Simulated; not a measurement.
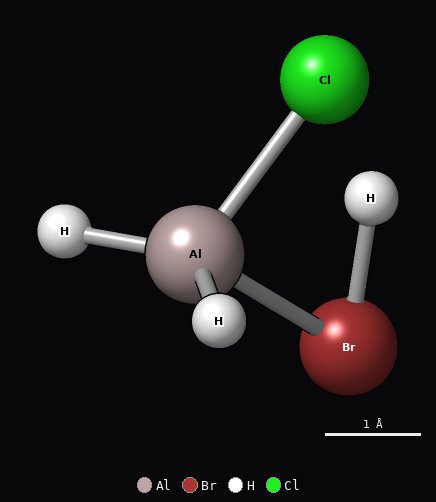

*The input geometry (ball-and-stick view, seen at a tilt). Sticks mark near contacts.*

Molecular dynamics, with input and output: AlH₃BrCl (part 1 of 5)

- system: AlH₃BrCl
- method: UKS PBE0-D4/def2-SVP

It belongs to a series of runs on one base structure; here: dynamics from the highest image of the converged band.

### Input
```yaml
crystal:
  periodic: [false, false, false]
  atoms:
    - { symbol: Al, position_ang: [-0.521011, -0.323368, -0.442929] }
    - { symbol: Br, position_ang: [1.951848, -0.2811, 0.018286] }
    - { symbol: H, position_ang: [-0.771827, 0.382632, -1.830059] }
    - { symbol: H, position_ang: [-1.088259, -1.702958, 0.067332] }
    - { symbol: H, position_ang: [0.96773, 0.697042, 0.929196] }
    - { symbol: Cl, position_ang: [-0.53838, 1.22775, 1.258275] }
magnetization:
  spin_polarized: true
basis:
  gaussian: { orbitals: def2-SVP }
hamiltonian:
  xc: pbe0
  dispersion: d4
md:
  timestep: 0.5
  n_steps: 200
  ensemble: nve
  temperature: 100.0
  initial_velocities: maxwell_boltzmann
  seed: 8664
```

Run on 2 threads of INTEL XEON PLATINUM @ 2.30GHz (Emerald Rapids), 24 GiB of memory available, shared host.

Run as:
```bash
dft run input.yaml --threads 2 --pin off --max-ram 3072MiB --backend cpu --events-out ev --progress --plain --runs-dir out
```

### Log
```
Engine: dft, x86_64-unknown-linux-gnu
Functional definition: PBE0
  parameter a = 0.25
  parameter kappa = 0.804
  parameter beta = 0.06672455060314922
  exchange = (1 - a)*pbe_x(kappa = kappa, mu = beta*pi^2/3) + a*exact_x
  correlation = pbe_c(beta = beta)
840 factors; integrals over basis functions are off by at most 2.6e-4 eV
mean field evaluation 1: about -89186.0299 eV, gradient 7.6e0 eV
mean field evaluation 2: about -89186.3150 eV, gradient 4.1e0 eV
mean field evaluation 4: about -89186.4094 eV, gradient 1.5e-1 eV
mean field evaluation 8: about -89186.4165 eV, gradient 2.9e-3 eV
mean field -89186.41647376 eV, -3277.5403526865 hartree, gradient 7.4e-5 eV, S^2 0.000000; 0 other end points of the search recorded, 0 dependent functions left out
the calculation of the forces begins
reference -89186.41649982 eV, -3277.5403536441 hartree; 34, 34 occupied and 49, 49 virtual orbitals, 840 factors
md step     0: t =     0.00 fs  T =   100.0 K  F+E_penalty+E_count = -89186.53690866 eV  E_kin = 0.051704 eV  conserved = -89186.48520466 eV  (24 SCF iters)
these checks for a lower state are left out or cut short: starts, cluster_reference, orbital_swaps, neighbouring_geometries, increment
840 factors; integrals over basis functions are off by at most 2.6e-4 eV
mean field evaluation 16: about -89186.4159 eV, gradient 7.7e-4 eV
mean field -89186.41593586 eV, -3277.5403329189 hartree, gradient 1.3e-5 eV, S^2 0.000000; 0 other end points of the search recorded, 0 dependent functions left out
the calculation of the forces begins
reference -89186.41596192 eV, -3277.5403338766 hartree; 34, 34 occupied and 49, 49 virtual orbitals, 840 factors
md step     1: t =     0.50 fs  T =    99.0 K  F+E_penalty+E_count = -89186.53638379 eV  E_kin = 0.051182 eV  conserved = -89186.48520180 eV  (25 SCF iters)
[... from here on the SCF iterations and repeated set-up lines of each step are left out, up to the last step ...]
md step     2: t =     1.00 fs  T =    95.9 K  F+E_penalty+E_count = -89186.53479363 eV  E_kin = 0.049600 eV  conserved = -89186.48519372 eV  (24 SCF iters)
md step     3: t =     1.50 fs  T =    91.1 K  F+E_penalty+E_count = -89186.53226412 eV  E_kin = 0.047083 eV  conserved = -89186.48518129 eV  (24 SCF iters)
md step     4: t =     2.00 fs  T =    84.8 K  F+E_penalty+E_count = -89186.52899101 eV  E_kin = 0.043825 eV  conserved = -89186.48516570 eV  (24 SCF iters)
md step     5: t =     2.50 fs  T =    77.5 K  F+E_penalty+E_count = -89186.52522051 eV  E_kin = 0.040072 eV  conserved = -89186.48514875 eV  (24 SCF iters)
md step     6: t =     3.00 fs  T =    69.8 K  F+E_penalty+E_count = -89186.52122261 eV  E_kin = 0.036091 eV  conserved = -89186.48513181 eV  (24 SCF iters)
md step     7: t =     3.50 fs  T =    62.2 K  F+E_penalty+E_count = -89186.51726416 eV  E_kin = 0.032147 eV  conserved = -89186.48511687 eV  (24 SCF iters)
md step     8: t =     4.00 fs  T =    55.1 K  F+E_penalty+E_count = -89186.51358105 eV  E_kin = 0.028476 eV  conserved = -89186.48510523 eV  (24 SCF iters)
md step     9: t =     4.50 fs  T =    48.9 K  F+E_penalty+E_count = -89186.51035768 eV  E_kin = 0.025260 eV  conserved = -89186.48509785 eV  (24 SCF iters)
md step    10: t =     5.00 fs  T =    43.7 K  F+E_penalty+E_count = -89186.50771373 eV  E_kin = 0.022619 eV  conserved = -89186.48509447 eV  (24 SCF iters)
md step    11: t =     5.50 fs  T =    39.9 K  F+E_penalty+E_count = -89186.50570315 eV  E_kin = 0.020608 eV  conserved = -89186.48509483 eV  (25 SCF iters)
md step    12: t =     6.00 fs  T =    37.2 K  F+E_penalty+E_count = -89186.50432047 eV  E_kin = 0.019223 eV  conserved = -89186.48509784 eV  (24 SCF iters)
md step    13: t =     6.50 fs  T =    35.6 K  F+E_penalty+E_count = -89186.50351608 eV  E_kin = 0.018414 eV  conserved = -89186.48510228 eV  (24 SCF iters)
md step    14: t =     7.00 fs  T =    35.0 K  F+E_penalty+E_count = -89186.50321519 eV  E_kin = 0.018108 eV  conserved = -89186.48510743 eV  (25 SCF iters)
md step    15: t =     7.50 fs  T =    35.2 K  F+E_penalty+E_count = -89186.50333553 eV  E_kin = 0.018223 eV  conserved = -89186.48511207 eV  (24 SCF iters)
md step    16: t =     8.00 fs  T =    36.1 K  F+E_penalty+E_count = -89186.50380383 eV  E_kin = 0.018688 eV  conserved = -89186.48511538 eV  (24 SCF iters)
md step    17: t =     8.50 fs  T =    37.6 K  F+E_penalty+E_count = -89186.50456635 eV  E_kin = 0.019449 eV  conserved = -89186.48511720 eV  (24 SCF iters)
md step    18: t =     9.00 fs  T =    39.6 K  F+E_penalty+E_count = -89186.50559254 eV  E_kin = 0.020475 eV  conserved = -89186.48511771 eV  (25 SCF iters)
md step    19: t =     9.50 fs  T =    42.1 K  F+E_penalty+E_count = -89186.50687287 eV  E_kin = 0.021756 eV  conserved = -89186.48511726 eV  (26 SCF iters)
md step    20: t =    10.00 fs  T =    45.1 K  F+E_penalty+E_count = -89186.50841227 eV  E_kin = 0.023296 eV  conserved = -89186.48511669 eV  (23 SCF iters)
md step    21: t =    10.50 fs  T =    48.6 K  F+E_penalty+E_count = -89186.51021943 eV  E_kin = 0.025103 eV  conserved = -89186.48511662 eV  (23 SCF iters)
md step    22: t =    11.00 fs  T =    52.6 K  F+E_penalty+E_count = -89186.51229587 eV  E_kin = 0.027178 eV  conserved = -89186.48511770 eV  (24 SCF iters)
md step    23: t =    11.50 fs  T =    57.1 K  F+E_penalty+E_count = -89186.51462528 eV  E_kin = 0.029505 eV  conserved = -89186.48512047 eV  (23 SCF iters)
md step    24: t =    12.00 fs  T =    62.0 K  F+E_penalty+E_count = -89186.51716499 eV  E_kin = 0.032040 eV  conserved = -89186.48512525 eV  (24 SCF iters)
md step    25: t =    12.50 fs  T =    67.1 K  F+E_penalty+E_count = -89186.51984083 eV  E_kin = 0.034709 eV  conserved = -89186.48513209 eV  (25 SCF iters)
md step    26: t =    13.00 fs  T =    72.3 K  F+E_penalty+E_count = -89186.52254597 eV  E_kin = 0.037405 eV  conserved = -89186.48514079 eV  (25 SCF iters)
md step    27: t =    13.50 fs  T =    77.4 K  F+E_penalty+E_count = -89186.52514414 eV  E_kin = 0.039993 eV  conserved = -89186.48515089 eV  (24 SCF iters)
md step    28: t =    14.00 fs  T =    81.8 K  F+E_penalty+E_count = -89186.52747711 eV  E_kin = 0.042315 eV  conserved = -89186.48516166 eV  (24 SCF iters)
md step    29: t =    14.50 fs  T =    85.5 K  F+E_penalty+E_count = -89186.52937622 eV  E_kin = 0.044204 eV  conserved = -89186.48517219 eV  (24 SCF iters)
md step    30: t =    15.00 fs  T =    88.0 K  F+E_penalty+E_count = -89186.53067700 eV  E_kin = 0.045496 eV  conserved = -89186.48518144 eV  (25 SCF iters)
md step    31: t =    15.50 fs  T =    89.1 K  F+E_penalty+E_count = -89186.53123602 eV  E_kin = 0.046048 eV  conserved = -89186.48518830 eV  (24 SCF iters)
md step    32: t =    16.00 fs  T =    88.5 K  F+E_penalty+E_count = -89186.53094841 eV  E_kin = 0.045757 eV  conserved = -89186.48519186 eV  (24 SCF iters)
md step    33: t =    16.50 fs  T =    86.2 K  F+E_penalty+E_count = -89186.52976358 eV  E_kin = 0.044572 eV  conserved = -89186.48519108 eV  (25 SCF iters)
md step    34: t =    17.00 fs  T =    82.2 K  F+E_penalty+E_count = -89186.52769872 eV  E_kin = 0.042513 eV  conserved = -89186.48518558 eV  (25 SCF iters)
md step    35: t =    17.50 fs  T =    76.7 K  F+E_penalty+E_count = -89186.52484585 eV  E_kin = 0.039670 eV  conserved = -89186.48517550 eV  (24 SCF iters)
md step    36: t =    18.00 fs  T =    70.0 K  F+E_penalty+E_count = -89186.52137103 eV  E_kin = 0.036210 eV  conserved = -89186.48516104 eV  (24 SCF iters)
md step    37: t =    18.50 fs  T =    62.6 K  F+E_penalty+E_count = -89186.51750672 eV  E_kin = 0.032363 eV  conserved = -89186.48514358 eV  (24 SCF iters)
md step    38: t =    19.00 fs  T =    54.9 K  F+E_penalty+E_count = -89186.51353329 eV  E_kin = 0.028408 eV  conserved = -89186.48512485 eV  (24 SCF iters)
md step    39: t =    19.50 fs  T =    47.7 K  F+E_penalty+E_count = -89186.50975320 eV  E_kin = 0.024647 eV  conserved = -89186.48510622 eV  (23 SCF iters)
md step    40: t =    20.00 fs  T =    41.3 K  F+E_penalty+E_count = -89186.50646273 eV  E_kin = 0.021373 eV  conserved = -89186.48509010 eV  (23 SCF iters)
md step    41: t =    20.50 fs  T =    36.4 K  F+E_penalty+E_count = -89186.50391939 eV  E_kin = 0.018841 eV  conserved = -89186.48507800 eV  (26 SCF iters)
md step    42: t =    21.00 fs  T =    33.4 K  F+E_penalty+E_count = -89186.50231579 eV  E_kin = 0.017245 eV  conserved = -89186.48507121 eV  (24 SCF iters)
md step    43: t =    21.50 fs  T =    32.3 K  F+E_penalty+E_count = -89186.50176005 eV  E_kin = 0.016690 eV  conserved = -89186.48507031 eV  (21 SCF iters)
md step    44: t =    22.00 fs  T =    33.3 K  F+E_penalty+E_count = -89186.50226751 eV  E_kin = 0.017192 eV  conserved = -89186.48507505 eV  (21 SCF iters)
md step    45: t =    22.50 fs  T =    36.1 K  F+E_penalty+E_count = -89186.50376425 eV  E_kin = 0.018680 eV  conserved = -89186.48508447 eV  (21 SCF iters)
md step    46: t =    23.00 fs  T =    40.6 K  F+E_penalty+E_count = -89186.50610163 eV  E_kin = 0.021004 eV  conserved = -89186.48509716 eV  (21 SCF iters)
md step    47: t =    23.50 fs  T =    46.4 K  F+E_penalty+E_count = -89186.50907862 eV  E_kin = 0.023967 eV  conserved = -89186.48511132 eV  (21 SCF iters)
md step    48: t =    24.00 fs  T =    52.9 K  F+E_penalty+E_count = -89186.51246878 eV  E_kin = 0.027343 eV  conserved = -89186.48512552 eV  (24 SCF iters)
md step    49: t =    24.50 fs  T =    59.8 K  F+E_penalty+E_count = -89186.51604579 eV  E_kin = 0.030908 eV  conserved = -89186.48513828 eV  (25 SCF iters)
md step    50: t =    25.00 fs  T =    66.6 K  F+E_penalty+E_count = -89186.51960600 eV  E_kin = 0.034458 eV  conserved = -89186.48514849 eV  (24 SCF iters)
md step    51: t =    25.50 fs  T =    73.2 K  F+E_penalty+E_count = -89186.52298485 eV  E_kin = 0.037829 eV  conserved = -89186.48515580 eV  (23 SCF iters)
md step    52: t =    26.00 fs  T =    79.1 K  F+E_penalty+E_count = -89186.52606471 eV  E_kin = 0.040905 eV  conserved = -89186.48515991 eV  (24 SCF iters)
md step    53: t =    26.50 fs  T =    84.4 K  F+E_penalty+E_count = -89186.52877701 eV  E_kin = 0.043616 eV  conserved = -89186.48516138 eV  (24 SCF iters)
md step    54: t =    27.00 fs  T =    88.8 K  F+E_penalty+E_count = -89186.53109674 eV  E_kin = 0.045936 eV  conserved = -89186.48516069 eV  (24 SCF iters)
md step    55: t =    27.50 fs  T =    92.6 K  F+E_penalty+E_count = -89186.53303374 eV  E_kin = 0.047875 eV  conserved = -89186.48515859 eV  (24 SCF iters)
md step    56: t =    28.00 fs  T =    95.7 K  F+E_penalty+E_count = -89186.53462114 eV  E_kin = 0.049465 eV  conserved = -89186.48515566 eV  (25 SCF iters)
md step    57: t =    28.50 fs  T =    98.2 K  F+E_penalty+E_count = -89186.53590411 eV  E_kin = 0.050751 eV  conserved = -89186.48515282 eV  (25 SCF iters)
md step    58: t =    29.00 fs  T =   100.1 K  F+E_penalty+E_count = -89186.53692849 eV  E_kin = 0.051778 eV  conserved = -89186.48515046 eV  (25 SCF iters)
md step    59: t =    29.50 fs  T =   101.7 K  F+E_penalty+E_count = -89186.53773318 eV  E_kin = 0.052584 eV  conserved = -89186.48514885 eV  (24 SCF iters)
md step    60: t =    30.00 fs  T =   102.9 K  F+E_penalty+E_count = -89186.53834513 eV  E_kin = 0.053197 eV  conserved = -89186.48514807 eV  (24 SCF iters)
md step    61: t =    30.50 fs  T =   103.7 K  F+E_penalty+E_count = -89186.53877818 eV  E_kin = 0.053630 eV  conserved = -89186.48514796 eV  (24 SCF iters)
md step    62: t =    31.00 fs  T =   104.2 K  F+E_penalty+E_count = -89186.53903554 eV  E_kin = 0.053887 eV  conserved = -89186.48514812 eV  (24 SCF iters)
md step    63: t =    31.50 fs  T =   104.4 K  F+E_penalty+E_count = -89186.53911578 eV  E_kin = 0.053968 eV  conserved = -89186.48514804 eV  (25 SCF iters)
md step    64: t =    32.00 fs  T =   104.2 K  F+E_penalty+E_count = -89186.53902138 eV  E_kin = 0.053874 eV  conserved = -89186.48514708 eV  (26 SCF iters)
md step    65: t =    32.50 fs  T =   103.7 K  F+E_penalty+E_count = -89186.53876829 eV  E_kin = 0.053624 eV  conserved = -89186.48514402 eV  (24 SCF iters)
md step    66: t =    33.00 fs  T =   103.0 K  F+E_penalty+E_count = -89186.53839820 eV  E_kin = 0.053259 eV  conserved = -89186.48513946 eV  (24 SCF iters)
md step    67: t =    33.50 fs  T =   102.2 K  F+E_penalty+E_count = -89186.53798352 eV  E_kin = 0.052851 eV  conserved = -89186.48513271 eV  (24 SCF iters)
md step    68: t =    34.00 fs  T =   101.6 K  F+E_penalty+E_count = -89186.53763340 eV  E_kin = 0.052510 eV  conserved = -89186.48512372 eV  (25 SCF iters)
md step    69: t =    34.50 fs  T =   101.3 K  F+E_penalty+E_count = -89186.53749154 eV  E_kin = 0.052379 eV  conserved = -89186.48511296 eV  (24 SCF iters)
md step    70: t =    35.00 fs  T =   101.8 K  F+E_penalty+E_count = -89186.53772688 eV  E_kin = 0.052625 eV  conserved = -89186.48510197 eV  (24 SCF iters)
md step    71: t =    35.50 fs  T =   103.3 K  F+E_penalty+E_count = -89186.53851405 eV  E_kin = 0.053422 eV  conserved = -89186.48509210 eV  (24 SCF iters)
md step    72: t =    36.00 fs  T =   106.2 K  F+E_penalty+E_count = -89186.54000870 eV  E_kin = 0.054923 eV  conserved = -89186.48508610 eV  (26 SCF iters)
md step    73: t =    36.50 fs  T =   110.7 K  F+E_penalty+E_count = -89186.54231278 eV  E_kin = 0.057227 eV  conserved = -89186.48508546 eV  (25 SCF iters)
md step    74: t =    37.00 fs  T =   116.7 K  F+E_penalty+E_count = -89186.54544344 eV  E_kin = 0.060351 eV  conserved = -89186.48509266 eV  (26 SCF iters)
md step    75: t =    37.50 fs  T =   124.2 K  F+E_penalty+E_count = -89186.54930148 eV  E_kin = 0.064193 eV  conserved = -89186.48510895 eV  (25 SCF iters)
md step    76: t =    38.00 fs  T =   132.5 K  F+E_penalty+E_count = -89186.55365404 eV  E_kin = 0.068519 eV  conserved = -89186.48513473 eV  (26 SCF iters)
md step    77: t =    38.50 fs  T =   141.1 K  F+E_penalty+E_count = -89186.55813391 eV  E_kin = 0.072966 eV  conserved = -89186.48516789 eV  (24 SCF iters)
md step    78: t =    39.00 fs  T =   149.0 K  F+E_penalty+E_count = -89186.56226761 eV  E_kin = 0.077062 eV  conserved = -89186.48520519 eV  (26 SCF iters)
md step    79: t =    39.50 fs  T =   155.3 K  F+E_penalty+E_count = -89186.56553118 eV  E_kin = 0.080290 eV  conserved = -89186.48524106 eV  (27 SCF iters)
md step    80: t =    40.00 fs  T =   158.9 K  F+E_penalty+E_count = -89186.56743713 eV  E_kin = 0.082169 eV  conserved = -89186.48526805 eV  (26 SCF iters)
md step    81: t =    40.50 fs  T =   159.3 K  F+E_penalty+E_count = -89186.56764470 eV  E_kin = 0.082366 eV  conserved = -89186.48527910 eV  (26 SCF iters)
md step    82: t =    41.00 fs  T =   156.3 K  F+E_penalty+E_count = -89186.56607095 eV  E_kin = 0.080803 eV  conserved = -89186.48526796 eV  (27 SCF iters)
md step    83: t =    41.50 fs  T =   150.4 K  F+E_penalty+E_count = -89186.56297733 eV  E_kin = 0.077745 eV  conserved = -89186.48523231 eV  (25 SCF iters)
md step    84: t =    42.00 fs  T =   142.8 K  F+E_penalty+E_count = -89186.55899213 eV  E_kin = 0.073816 eV  conserved = -89186.48517659 eV  (24 SCF iters)
md step    85: t =    42.50 fs  T =   135.2 K  F+E_penalty+E_count = -89186.55503654 eV  E_kin = 0.069924 eV  conserved = -89186.48511217 eV  (27 SCF iters)
md step    86: t =    43.00 fs  T =   129.8 K  F+E_penalty+E_count = -89186.55214846 eV  E_kin = 0.067094 eV  conserved = -89186.48505464 eV  (25 SCF iters)
md step    87: t =    43.50 fs  T =   128.1 K  F+E_penalty+E_count = -89186.55123889 eV  E_kin = 0.066219 eV  conserved = -89186.48502015 eV  (24 SCF iters)
md step    88: t =    44.00 fs  T =   131.2 K  F+E_penalty+E_count = -89186.55284941 eV  E_kin = 0.067831 eV  conserved = -89186.48501887 eV  (23 SCF iters)
md step    89: t =    44.50 fs  T =   139.2 K  F+E_penalty+E_count = -89186.55699907 eV  E_kin = 0.071948 eV  conserved = -89186.48505131 eV  (24 SCF iters)
md step    90: t =    45.00 fs  T =   151.0 K  F+E_penalty+E_count = -89186.56317801 eV  E_kin = 0.078070 eV  conserved = -89186.48510817 eV  (24 SCF iters)
md step    91: t =    45.50 fs  T =   165.0 K  F+E_penalty+E_count = -89186.57048910 eV  E_kin = 0.085315 eV  conserved = -89186.48517412 eV  (24 SCF iters)
md step    92: t =    46.00 fs  T =   179.2 K  F+E_penalty+E_count = -89186.57788101 eV  E_kin = 0.092648 eV  conserved = -89186.48523347 eV  (24 SCF iters)
md step    93: t =    46.50 fs  T =   191.7 K  F+E_penalty+E_count = -89186.58438890 eV  E_kin = 0.099114 eV  conserved = -89186.48527531 eV  (24 SCF iters)
md step    94: t =    47.00 fs  T =   201.2 K  F+E_penalty+E_count = -89186.58931078 eV  E_kin = 0.104016 eV  conserved = -89186.48529501 eV  (24 SCF iters)
md step    95: t =    47.50 fs  T =   206.9 K  F+E_penalty+E_count = -89186.59228786 eV  E_kin = 0.106995 eV  conserved = -89186.48529308 eV  (24 SCF iters)
md step    96: t =    48.00 fs  T =   208.9 K  F+E_penalty+E_count = -89186.59329803 eV  E_kin = 0.108024 eV  conserved = -89186.48527450 eV  (25 SCF iters)
md step    97: t =    48.50 fs  T =   207.6 K  F+E_penalty+E_count = -89186.59258803 eV  E_kin = 0.107343 eV  conserved = -89186.48524532 eV  (24 SCF iters)
md step    98: t =    49.00 fs  T =   203.8 K  F+E_penalty+E_count = -89186.59058332 eV  E_kin = 0.105372 eV  conserved = -89186.48521117 eV  (24 SCF iters)
md step    99: t =    49.50 fs  T =   198.5 K  F+E_penalty+E_count = -89186.58780080 eV  E_kin = 0.102624 eV  conserved = -89186.48517640 eV  (24 SCF iters)
md step   100: t =    50.00 fs  T =   192.7 K  F+E_penalty+E_count = -89186.58477881 eV  E_kin = 0.099635 eV  conserved = -89186.48514396 eV  (25 SCF iters)
md step   101: t =    50.50 fs  T =   187.4 K  F+E_penalty+E_count = -89186.58202776 eV  E_kin = 0.096912 eV  conserved = -89186.48511567 eV  (24 SCF iters)
md step   102: t =    51.00 fs  T =   183.6 K  F+E_penalty+E_count = -89186.57999757 eV  E_kin = 0.094905 eV  conserved = -89186.48509260 eV  (24 SCF iters)
md step   103: t =    51.50 fs  T =   181.8 K  F+E_penalty+E_count = -89186.57905559 eV  E_kin = 0.093980 eV  conserved = -89186.48507593 eV  (25 SCF iters)
md step   104: t =    52.00 fs  T =   182.6 K  F+E_penalty+E_count = -89186.57946736 eV  E_kin = 0.094400 eV  conserved = -89186.48506694 eV  (25 SCF iters)
md step   105: t =    52.50 fs  T =   186.3 K  F+E_penalty+E_count = -89186.58137591 eV  E_kin = 0.096309 eV  conserved = -89186.48506712 eV  (25 SCF iters)
md step   106: t =    53.00 fs  T =   192.8 K  F+E_penalty+E_count = -89186.58477842 eV  E_kin = 0.099700 eV  conserved = -89186.48507834 eV  (24 SCF iters)
md step   107: t =    53.50 fs  T =   201.9 K  F+E_penalty+E_count = -89186.58950100 eV  E_kin = 0.104399 eV  conserved = -89186.48510158 eV  (24 SCF iters)
md step   108: t =    54.00 fs  T =   212.8 K  F+E_penalty+E_count = -89186.59518158 eV  E_kin = 0.110044 eV  conserved = -89186.48513750 eV  (27 SCF iters)
md step   109: t =    54.50 fs  T =   224.5 K  F+E_penalty+E_count = -89186.60126758 eV  E_kin = 0.116083 eV  conserved = -89186.48518471 eV  (24 SCF iters)
md step   110: t =    55.00 fs  T =   235.6 K  F+E_penalty+E_count = -89186.60704471 eV  E_kin = 0.121806 eV  conserved = -89186.48523879 eV  (25 SCF iters)
md step   111: t =    55.50 fs  T =   244.5 K  F+E_penalty+E_count = -89186.61171017 eV  E_kin = 0.126418 eV  conserved = -89186.48529215 eV  (25 SCF iters)
md step   112: t =    56.00 fs  T =   249.8 K  F+E_penalty+E_count = -89186.61449678 eV  E_kin = 0.129163 eV  conserved = -89186.48533369 eV  (26 SCF iters)
md step   113: t =    56.50 fs  T =   250.5 K  F+E_penalty+E_count = -89186.61484393 eV  E_kin = 0.129493 eV  conserved = -89186.48535072 eV  (27 SCF iters)
```

Timing: the PBE0-D4/def2-SVP dynamics run behind this (6 atoms in its input) took 5 min of wall time on 2 threads of Intel Xeon Platinum 8581C (Emerald Rapids). The machine was shared, so the time is rough. The program was a development build.
